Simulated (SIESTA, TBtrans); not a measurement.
**Transport through 17 atomic layers of GaAs(001), As-terminated, between Pd(100) leads (relaxed at zero bias, lead layers held)**

Which level of theory is enough for the transmission of 17 atomic layers of GaAs(001), As-terminated, between Pd(100) leads (relaxed at zero bias, lead layers held)? The current runs along the third cell vector; the first and last atoms are layers of the leads.

Program: SIESTA 5.4.2 and TBtrans 5.4.2. Level of theory: PBE, numerical atomic orbitals (DZP), PseudoDojo norm-conserving files converted to PSML; other levels are named step by step, in the first sound run; inputs show where later runs differ. Results are calculated unless marked as measured.

In doubt: a PseudoDojo file used here is known to give poor structures and forces, which bears on pressures, cells, forces and phonons.

**1. Starting point**

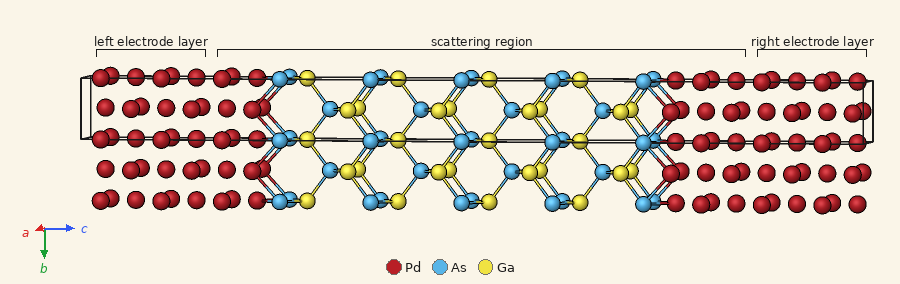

Start, viewed from the side, with the c axis across the page; palladium red, arsenic blue, gallium yellow. 1×2×1 cells are drawn. Some periodic images of atoms are drawn too.

The cell holds 43 atoms: 26 Pd, 9 As and 8 Ga. Cell: a = 3.940 Å, b = 3.940 Å, c = 50.856 Å, α = 90.0°, β = 90.0°, γ = 90.0°. Regions: left electrode layer, 8 atoms (8 Pd); scattering region, 27 atoms (10 Pd, 9 As and 8 Ga); right electrode layer, 8 atoms (8 Pd). The structure's axis is c.

**2. Relaxation with the leads held**

The cell was put together by a script, and a conductance hangs on how the channel binds, so the channel relaxes first, in a cell of fixed length. The input lists the atoms that are held; the electrode layers are among them, since they must match the electrode run.

The input, RELAX.fdf:

```
SystemLabel RELAX
NumberOfAtoms 43
NumberOfSpecies 3
%block ChemicalSpeciesLabel
  1 46 Pd
  2 33 As
  3 31 Ga
%endblock ChemicalSpeciesLabel
LatticeConstant 1.0 Ang
%block LatticeVectors
  3.940000 0.000000 0.000000
  0.000000 3.940000 0.000000
  0.000000 0.000000 50.855540
%endblock LatticeVectors
AtomicCoordinatesFormat Ang
%block AtomicCoordinatesAndAtomicSpecies
  0.000000 0.000000 0.985000 1
  1.970000 1.970000 0.985000 1
  1.970000 0.000000 2.955000 1
  0.000000 1.970000 2.955000 1
  0.000000 0.000000 4.925000 1
  1.970000 1.970000 4.925000 1
  1.970000 0.000000 6.895000 1
  0.000000 1.970000 6.895000 1
  0.000000 0.000000 8.865000 1
  1.970000 1.970000 8.865000 1
  1.970000 0.000000 10.835000 1
  0.000000 1.970000 10.835000 1
  0.000000 0.000000 12.622372 2
  1.970000 0.000000 14.099922 3
  1.970000 1.970000 15.577472 2
  0.000000 1.970000 17.055021 3
  0.000000 0.000000 18.532571 2
  1.970000 0.000000 20.010121 3
  1.970000 1.970000 21.487670 2
  0.000000 1.970000 22.965220 3
  0.000000 0.000000 24.442770 2
  1.970000 0.000000 25.920319 3
  1.970000 1.970000 27.397869 2
  0.000000 1.970000 28.875419 3
  0.000000 0.000000 30.352968 2
  1.970000 0.000000 31.830518 3
  1.970000 1.970000 33.308068 2
  0.000000 1.970000 34.785618 3
  0.000000 0.000000 36.263167 2
  1.970000 0.000000 38.050540 1
  0.000000 1.970000 38.050540 1
  0.000000 0.000000 40.020540 1
  1.970000 1.970000 40.020540 1
  1.970000 0.000000 41.990540 1
  0.000000 1.970000 41.990540 1
  0.000000 0.000000 43.960540 1
  1.970000 1.970000 43.960540 1
  1.970000 0.000000 45.930540 1
  0.000000 1.970000 45.930540 1
  0.000000 0.000000 47.900540 1
  1.970000 1.970000 47.900540 1
  1.970000 0.000000 49.870540 1
  0.000000 1.970000 49.870540 1
%endblock AtomicCoordinatesAndAtomicSpecies
XC.Functional GGA
XC.Authors PBE
PAO.BasisSize DZP
PAO.EnergyShift 0.01 Ry
PAO.SplitNorm 0.15
Mesh.Cutoff 200 Ry
ElectronicTemperature 1200 K
Spin non-polarized
MaxSCFIterations 100
SCF.MustConverge false
SCF.DM.Tolerance 0.001
SCF.H.Tolerance 0.01 eV
SCF.Mixer.Method Pulay
SCF.Mixer.Weight 0.1
SCF.Mixer.History 8
WriteMullikenPop 1
%block kgrid.MonkhorstPack
  4 0 0 0.0
  0 4 0 0.0
  0 0 1 0.0
%endblock kgrid.MonkhorstPack
Diag.ParallelOverK true
MD.TypeOfRun Broyden
MD.Steps 14
MD.MaxForceTol 0.1 eV/Ang
MD.MaxDispl 0.15 Ang
Geometry.Must.Converge false
WriteForces true
WriteMDXmol true
%block Geometry.Constraints
  atom [1 -- 8]
  atom [36 -- 43]
%endblock Geometry.Constraints
```

The run is started by

```bash
$ OMP_NUM_THREADS=1 mpirun -n 4 siesta RELAX.fdf > relax.out
```

Output:

```text
[set-up: chosen lines alone; mixer, timer, moment and ruler lines and repeats of a warning are left out throughout]
                           *  WELCOME TO SIESTA  *
reinit: Reading from file RELAX.fdf
reinit: System Label: RELAX
Semicore shell(s) with  8 electrons included in the valence for Pd
Semicore shell(s) with 10 electrons included in the valence for As
Semicore shell(s) with 10 electrons included in the valence for Ga
%block PAO.Basis                 # Define Basis set
# WARNING: This information might be incomplete!
Pd                    5                    # Species label, number of l-shells
 n=4   0   1                         # n, l, Nzeta
   2.568
   1.000
 n=5   0   2                         # n, l, Nzeta
   7.504      5.540
   1.000      1.000
 n=4   1   1                         # n, l, Nzeta
   2.914
   1.000
 n=5   1   1                         # n, l, Nzeta
   7.504
   1.000
 n=4   2   2                         # n, l, Nzeta
   4.908      3.224
   1.000      1.000
As                    4                    # Species label, number of l-shells
 n=4   0   2                         # n, l, Nzeta
   4.878      3.442
   1.000      1.000
 n=4   1   2                         # n, l, Nzeta
   6.330      4.543
   1.000      1.000
 n=3   2   1                         # n, l, Nzeta
   2.547
   1.000
 n=4   2   1                         # n, l, Nzeta
   6.330
   1.000
Ga                    4                    # Species label, number of l-shells
 n=4   0   2                         # n, l, Nzeta
   5.761      4.135
   1.000      1.000
 n=4   1   2                         # n, l, Nzeta
   7.969      5.866
   1.000      1.000
 n=3   2   1                         # n, l, Nzeta
   3.094
   1.000
 n=4   2   1                         # n, l, Nzeta
   7.969
   1.000
%endblock PAO.Basis
siesta: System type = bulk
initatomlists: Number of atoms, orbitals, and projectors:     43   800   774
redata: Spin configuration                          = none
redata: Mesh Cutoff                                 =   200.0000 Ry
redata: Max. number of SCF Iter                     =      100
Total number of electrons:   707.000000
siesta: k-grid: Number of k-points = 11
  [ 1 -- 8 ]
  [ 36 -- 43 ]
                        Begin Broyden opt. move =      0
Attempting to read DM from file... Failed...
InitMesh: MESH = 36 x 36 x 450 = 583200
InitMesh: Mesh cutoff (required, used) =   200.000   216.397 Ry
[...]
iscf     Eharris(eV)        E_KS(eV)     FreeEng(eV)     dDmax    Ef(eV) dHmax(eV)
   scf:    1  -137273.646501  -138085.760446  -138087.319672  1.022959 -4.707258145.114003
   scf:    2  1945845.720254   546715.507589   546714.481510 24.084443  2.307781**********
   scf:    3  -117024.100541  -137898.559898  -137899.855602 24.084244 -4.237051170.908420
   scf:    4  -138305.315515  -138374.236831  -138375.948308  0.202305 -4.551140 65.416805
   scf:    5  -138276.760214  -138360.022637  -138361.659237  0.110775 -4.590241 64.945048
   scf:    6  -138319.233961  -138361.448477  -138363.084779  0.061399 -4.591455 74.484940
   scf:    7  -138398.649324  -138397.268529  -138398.909647  0.029654 -4.592281 51.251192
   scf:    8  -138445.759230  -138426.341865  -138428.004544  0.047370 -4.587539 29.629398
   scf:    9  -138428.983768  -138430.408208  -138432.066622  0.027441 -4.588856 26.759573
   scf:   10  -138425.766946  -138429.781600  -138431.432850  0.019729 -4.596279 25.766554
   scf:   11  -138444.279115  -138440.040511  -138441.680478  0.044891 -4.616333  8.581841
   scf:   12  -138440.634659  -138440.491506  -138442.124131  0.016974 -4.625006  5.665029
[... 109 or more further cycles, with the geometry moves between them ...]
   scf:    9  -138441.434633  -138441.432622  -138442.987569  0.002225 -4.545346  0.729208
   scf:   10  -138441.437352  -138441.436310  -138442.991362  0.000504 -4.545622  0.385691
   scf:   11  -138441.425529  -138441.435252  -138442.990349  0.002263 -4.552255  0.408524
   scf:   12  -138441.439013  -138441.439542  -138442.994558  0.001212 -4.551719  0.106370
   scf:   13  -138441.439714  -138441.439736  -138442.994741  0.000207 -4.551829  0.040854
   scf:   14  -138441.438981  -138441.439498  -138442.994605  0.000205 -4.551788  0.072221
   scf:   15  -138441.439704  -138441.439764  -138442.994768  0.000192 -4.551867  0.048874
   scf:   16  -138441.439836  -138441.439813  -138442.994788  0.000099 -4.551908  0.035354
   scf:   17  -138441.439792  -138441.439815  -138442.994806  0.000083 -4.551899  0.021721
   scf:   18  -138441.439761  -138441.439800  -138442.994803  0.000050 -4.551889  0.023448
   scf:   19  -138441.439834  -138441.439820  -138442.994812  0.000042 -4.551906  0.010002
   scf:   20  -138441.439810  -138441.439816  -138442.994813  0.000053 -4.551918  0.009493
SCF Convergence by DM+H criterion
max |DM_out - DM_in|         :     0.0000527178
max |H_out - H_in|      (eV) :     0.0094929357
SCF cycle converged after 20 iterations
[...]
siesta: E_KS(eV) =          -138441.4398
[...]
Max    0.058825    constrained
[...]
outcoor: Relaxed atomic coordinates (Ang):
[...]
siesta: Final energy (eV):
siesta:  Band Struct. =  -20825.518869
siesta:       Kinetic =   64476.957065
siesta:       Hartree =  343011.878583
siesta:         Edftu =       0.000000
siesta:       Eso     =       0.000000
siesta:    Ext. field =       0.000000
siesta:         Exch. =  -23961.005775
siesta:         Corr. =   -1385.344277
siesta:     Bulk bias =       0.000000
siesta:   Exch.-corr. =  -25346.350051
siesta:  Ion-electron = -752078.642416
siesta:       Ion-ion =  231494.717004
siesta:       Ekinion =       0.000000
siesta: D3 dispersion =       0.000000
siesta:         Total = -138441.439816
siesta:         Fermi =      -4.551918
[...]
WARNING: BASIS_ENTHALPY and BASIS_HARRIS_ENTHALPY files are deprecated. They will be removed in future releases.
[...]
Job completed
Job completed
```

Wall time 22 min (4 MPI ranks of Arm Neoverse V1, shared host); peak memory 1.6 GiB.

The steps of the relaxation:

```csv
step,energy less that of the first step (eV)
1,0.0000
2,-0.1753
3,-0.4681
4,-0.4478
```

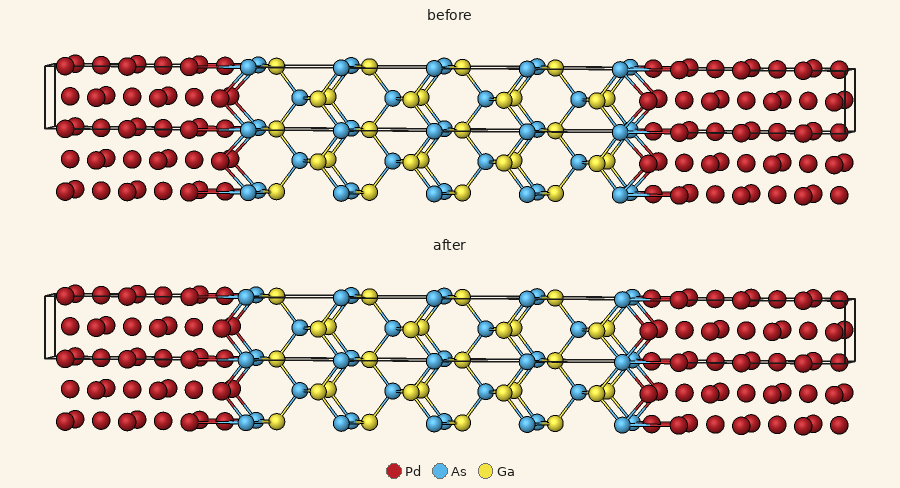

Before and after, at one scale.

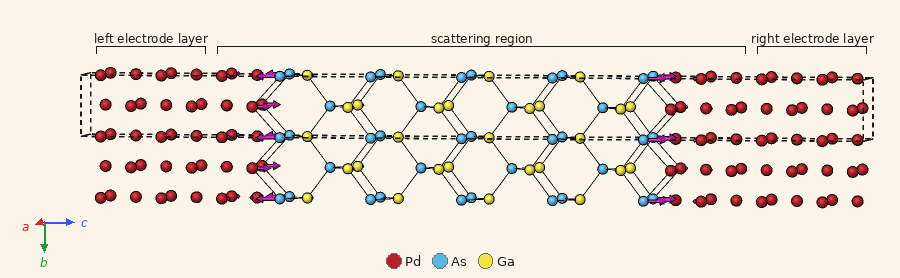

Displacements in the relaxation, exaggerated; the longest in the cell stands for 0.14 Å. 1×2×1 cells are drawn. Some periodic images of atoms are drawn too.

The atoms that moved most (Å):

```csv
atom,dx,dy,dz,length
As13,0.000,0.000,-0.143,0.143
As29,0.000,0.000,0.142,0.142
Pd12,0.000,0.000,0.103,0.103
Pd30,0.000,0.000,-0.103,0.103
Pd9,0.000,0.000,0.029,0.029
Pd32,0.000,0.000,-0.029,0.029
Pd11,0.000,0.000,-0.021,0.021
Pd31,0.000,0.000,0.020,0.020
```

This step gave:

```
free energy                            : -138442.9948 eV
Fermi energy                           : -4.552 eV
orbitals                               : 800
largest force component on a free atom : 0.05883 eV/Å
geometry steps                         : 5
```

The path lists 4 of the run's 5 geometries; the energy of the last one is missing from the table. From the first geometry to the last the energy changes by -0.479 eV.

**3. Bulk run of the lead**

This step: PBE, numerical atomic orbitals (DZP), PseudoDojo norm-conserving files converted to PSML; periodic bulk run (SIESTA 5.4.2).

System of this step: principal layer of the lead. The cell holds 8 atoms: 8 Pd. Cell: a = 3.940 Å, b = 3.940 Å, c = 7.880 Å, α = 90.0°, β = 90.0°, γ = 90.0°. The structure's axis is c.

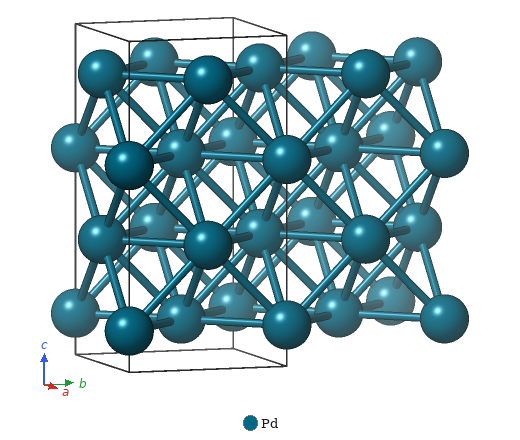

The cell of this step (palladium blue). 1×2×1 cells are drawn. Some periodic images of atoms are drawn too.

First the electrode alone: a periodic run of one principal layer, saved for the self-energies. Its Fermi level is the reference for all that follows.

The input, ELEC.fdf:

```
SystemLabel ELEC
NumberOfAtoms 8
NumberOfSpecies 3
%block ChemicalSpeciesLabel
  1 46 Pd
  2 33 As
  3 31 Ga
%endblock ChemicalSpeciesLabel
LatticeConstant 1.0 Ang
%block LatticeVectors
  3.940000 0.000000 0.000000
  0.000000 3.940000 0.000000
  0.000000 0.000000 7.880000
%endblock LatticeVectors
AtomicCoordinatesFormat Ang
%block AtomicCoordinatesAndAtomicSpecies
  0.000000 0.000000 0.985000 1
  1.970000 1.970000 0.985000 1
  1.970000 0.000000 2.955000 1
  0.000000 1.970000 2.955000 1
  0.000000 0.000000 4.925000 1
  1.970000 1.970000 4.925000 1
  1.970000 0.000000 6.895000 1
  0.000000 1.970000 6.895000 1
%endblock AtomicCoordinatesAndAtomicSpecies
XC.Functional GGA
XC.Authors PBE
PAO.BasisSize DZP
PAO.EnergyShift 0.01 Ry
PAO.SplitNorm 0.15
Mesh.Cutoff 300 Ry
ElectronicTemperature 300 K
Spin non-polarized
MaxSCFIterations 200
SCF.MustConverge true
SCF.DM.Tolerance 0.0001
SCF.H.Tolerance 0.001 eV
SCF.Mixer.Method Pulay
SCF.Mixer.Weight 0.05
SCF.Mixer.History 10
WriteMullikenPop 1
%block kgrid.MonkhorstPack
  8 0 0 0.0
  0 8 0 0.0
  0 0 12 0.0
%endblock kgrid.MonkhorstPack
Diag.ParallelOverK true
TS.HS.Save true
TS.DE.Save true
```

The run is started by

```bash
$ OMP_NUM_THREADS=1 mpirun -n 4 siesta ELEC.fdf > periodic.lead.out
```

Output:

```text
[set-up: chosen lines alone; mixer, timer, moment and ruler lines and repeats of a warning are left out throughout]
                           *  WELCOME TO SIESTA  *
reinit: Reading from file ELEC.fdf
reinit: System Label: ELEC
Semicore shell(s) with  8 electrons included in the valence for Pd
Semicore shell(s) with 10 electrons included in the valence for As
Semicore shell(s) with 10 electrons included in the valence for Ga
%block PAO.Basis                 # Define Basis set
# WARNING: This information might be incomplete!
Pd                    5                    # Species label, number of l-shells
 n=4   0   1                         # n, l, Nzeta
   2.568
   1.000
 n=5   0   2                         # n, l, Nzeta
   7.504      5.540
   1.000      1.000
 n=4   1   1                         # n, l, Nzeta
   2.914
   1.000
 n=5   1   1                         # n, l, Nzeta
   7.504
   1.000
 n=4   2   2                         # n, l, Nzeta
   4.908      3.224
   1.000      1.000
As                    4                    # Species label, number of l-shells
 n=4   0   2                         # n, l, Nzeta
   4.878      3.442
   1.000      1.000
 n=4   1   2                         # n, l, Nzeta
   6.330      4.543
   1.000      1.000
 n=3   2   1                         # n, l, Nzeta
   2.547
   1.000
 n=4   2   1                         # n, l, Nzeta
   6.330
   1.000
Ga                    4                    # Species label, number of l-shells
 n=4   0   2                         # n, l, Nzeta
   5.761      4.135
   1.000      1.000
 n=4   1   2                         # n, l, Nzeta
   7.969      5.866
   1.000      1.000
 n=3   2   1                         # n, l, Nzeta
   3.094
   1.000
 n=4   2   1                         # n, l, Nzeta
   7.969
   1.000
%endblock PAO.Basis
siesta: System type = bulk
initatomlists: Number of atoms, orbitals, and projectors:      8   152   144
redata: Spin configuration                          = none
redata: Mesh Cutoff                                 =   300.0000 Ry
redata: Max. number of SCF Iter                     =      200
Total number of electrons:   144.000000
siesta: k-grid: Number of k-points = 424
Attempting to read DM from file... Failed...
InitMesh: MESH = 48 x 48 x 90 = 207360
InitMesh: Mesh cutoff (required, used) =   300.000   360.524 Ry
[...]
iscf     Eharris(eV)        E_KS(eV)     FreeEng(eV)     dDmax    Ef(eV) dHmax(eV)
   scf:    1   -29450.066745   -29485.292289   -29485.331885  0.466571 -4.824968  2.659064
   scf:    2   -29486.029108   -29485.668582   -29485.708199  0.018758 -4.911695  2.321378
   scf:    3   -29487.309479   -29486.851105   -29486.894308  0.125806 -5.512921  0.027051
   scf:    4   -29486.844147   -29486.848242   -29486.892102  0.005801 -5.543916  0.088212
   scf:    5   -29486.850481   -29486.850116   -29486.894755  0.006351 -5.534620  0.002425
   scf:    6   -29486.848281   -29486.849373   -29486.894194  0.002843 -5.549142  0.050518
   scf:    7   -29486.850560   -29486.850156   -29486.894755  0.002949 -5.534422  0.003205
   scf:    8   -29486.850127   -29486.850142   -29486.894756  0.000171 -5.535401  0.000379
mix: Pulay -- inversion failed, > SVD [rank/size] 4 / 7
   scf:    9   -29486.850152   -29486.850147   -29486.894757  0.000037 -5.535517  0.000171
SCF Convergence by DM+H criterion
max |DM_out - DM_in|         :     0.0000367673
max |H_out - H_in|      (eV) :     0.0001705823
SCF cycle converged after 9 iterations
[...]
siesta: E_KS(eV) =           -29486.8501
[...]
Max    0.006461    constrained
[...]
siesta: Final energy (eV):
siesta:  Band Struct. =   -4726.571936
siesta:       Kinetic =    9874.526635
siesta:       Hartree =    5747.681278
siesta:         Edftu =       0.000000
siesta:       Eso     =       0.000000
siesta:    Ext. field =       0.000000
siesta:         Exch. =   -4340.853594
siesta:         Corr. =    -261.008606
siesta:     Bulk bias =       0.000000
siesta:   Exch.-corr. =   -4601.862201
siesta:  Ion-electron =  -22291.705460
siesta:       Ion-ion =  -18215.490399
siesta:       Ekinion =       0.000000
siesta: D3 dispersion =       0.000000
siesta:         Total =  -29486.850147
siesta:         Fermi =      -5.535517
[...]
WARNING: BASIS_ENTHALPY and BASIS_HARRIS_ENTHALPY files are deprecated. They will be removed in future releases.
[...]
Mulliken Atomic Populations:
Atom #   charge [q] valence [e]  Species
     1     0.000000   18.000000  Pd
     2     0.000000   18.000000  Pd
     3     0.000000   18.000000  Pd
     4     0.000000   18.000000  Pd
     5    -0.000000   18.000000  Pd
     6    -0.000000   18.000000  Pd
     7    -0.000000   18.000000  Pd
     8    -0.000000   18.000000  Pd
--------------------
 Total    -0.000000
[...]
Job completed
Job completed
```

The job ended after 33 s (4 MPI ranks; peak memory 0.89 GiB).

This step gave:

```
free energy                                    : -29486.8948 eV
Fermi energy                                   : -5.536 eV
orbitals                                       : 152
largest coupling past the next principal layer : 0 eV
```

SIESTA lists orbital radii in bohr. The longest on the lead's atoms, 7.50 bohr, is 3.97 Å, so two such orbitals overlap up to 7.94 Å; the nearest atoms of layers two apart are 10.05 Å apart. The projectors of the pseudopotentials let the Hamiltonian reach a little farther than the overlap.

A principal layer may touch only the next one. The stored Hamiltonian has no element past the next layer.

[end of part 1 of 3]

[Logs are printed without paths, hosts, clocks, repeated set-up lines and the standing remarks that a program may print on its own settings, such as how far it seeks lower states.]

[Hosts, paths, dates, database ids (printed as entryN), source tags and the programs' standing remarks are cut or masked in the printed files.]

[The hand estimate by Mott's formula is printed only where it lies within 25 % of the full integral.]
